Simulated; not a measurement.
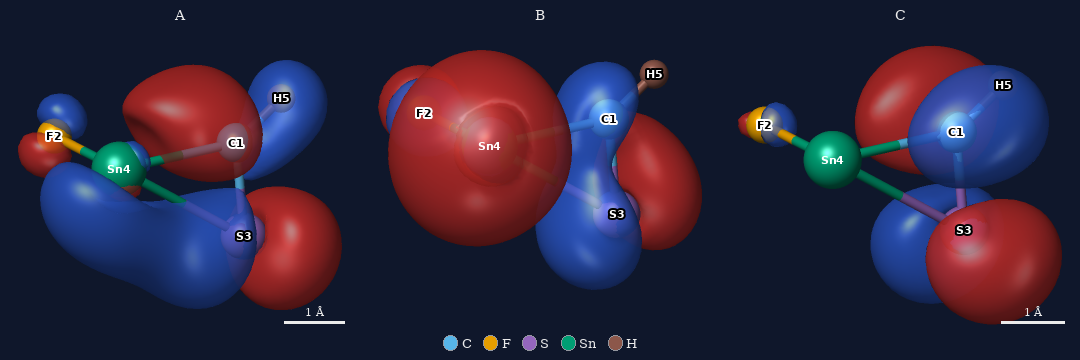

CHFSSn (SMILES [F][Sn]1=[CH][S]1). Three frontier orbitals at ±0.1 Å⁻³ᐟ² (red and blue are the two phases), in no order.

Geometry: B3LYP-D3(BJ)/def2-SVP; core potentials replace the inner electrons of Sn.

The calculation used isolated molecule in a Gaussian basis; Kohn-Sham density functional theory, functional PBE0.

Input

```
crystal:
  periodic: [false, false, false]
  atoms:
    - {symbol: C, position_ang: [0.690826, -0.798434, -1.870451]}
    - {symbol: F, position_ang: [-0.983612, -3.271019, -2.712677]}
    - {symbol: S, position_ang: [2.027587, -1.295199, -2.675050]}
    - {symbol: Sn, position_ang: [0.272564, -2.929033, -1.224888]}
    - {symbol: H, position_ang: [0.370156, 0.255585, -1.896990]}
basis:
  gaussian: {orbitals: def2-TZVPD}
hamiltonian: {xc: pbe0}
output: {forces: true, orbitals: {seedname: orbitals}}
```

Launched as:

```sh
dft run input.yaml --threads 1 --pin off --max-ram 2610MiB --events-out events.jsonl --progress --plain --runs-dir runs
```

Q: Which picture is the HOMO−1, the HOMO and the LUMO?

A: B is the HOMO−1 (−8.00 eV). It lies mainly on Sn4 (about 55 %), S3 (about 25 %), F2 (about 15 %) and C1 (about 10 %). A is the HOMO (−6.87 eV). By Hirshfeld shares it lies mainly on S3 (about 40 %), Sn4 (about 25 %) and C1 (about 25 %). C is the LUMO (−2.98 eV). Its weight (Hirshfeld) is mainly on C1 (about 45 %) and S3 (about 45 %); π-antibonding (π*) across C1–S3.

Q: What is the HOMO–LUMO gap?

A: 3.89 eV between the orbital energies.

Run time: the run behind this (5 atoms in its input) took 12 s of wall time on one thread of Arm Neoverse V1. The host was shared, and the program was a development build.
